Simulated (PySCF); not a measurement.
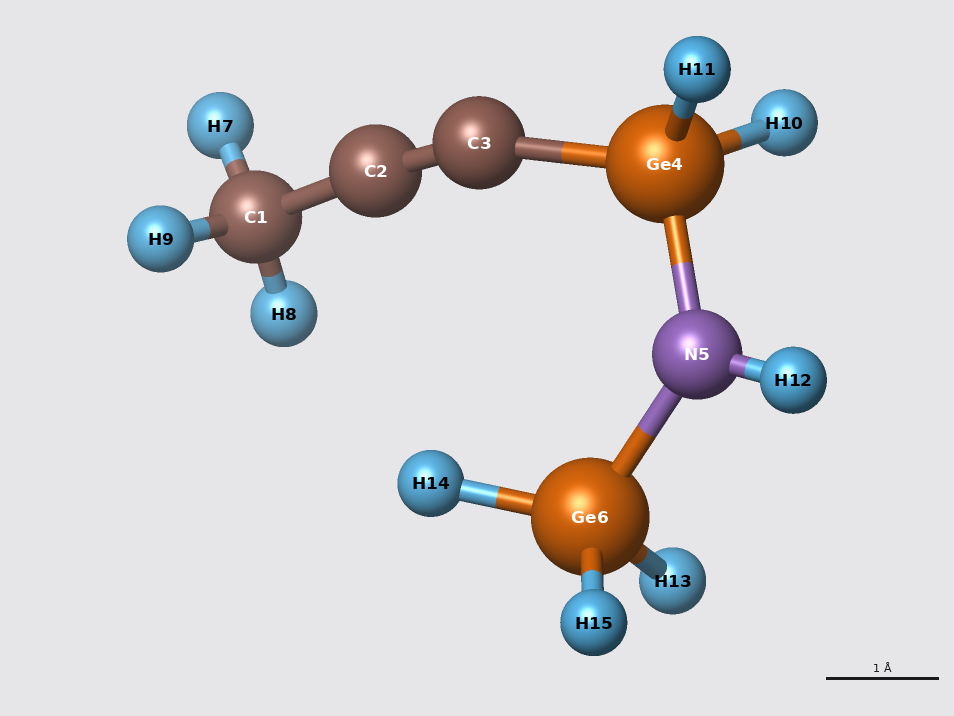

Geometry: a frame of a GFN2-xTB molecular-dynamics simulation, not a minimum.

Give these bond angles: C1–C2–C3, C2–C1–H7, C2–C1–H9, C2–C3–Ge4, C3–Ge4–N5, C3–Ge4–H10, C3–Ge4–H11, Ge4–N5–Ge6, Ge4–N5–H12, N5–Ge4–H10, N5–Ge6–H13, N5–Ge6–H14.

```csv
angle,degrees
C1–C2–C3,175.4
C2–C1–H7,110.7
C2–C1–H9,102.9
C2–C3–Ge4,157.4
C3–Ge4–N5,111.3
C3–Ge4–H10,109.1
C3–Ge4–H11,117.4
Ge4–N5–Ge6,124.9
Ge4–N5–H12,119.2
N5–Ge4–H10,108.0
N5–Ge6–H13,107.2
N5–Ge6–H14,112.4
```

Time and hardware: the PBE0/pcSseg-1 NMR shielding run behind this (15 atoms in its input) took 77 s (wall time) on one thread (processor not recorded).
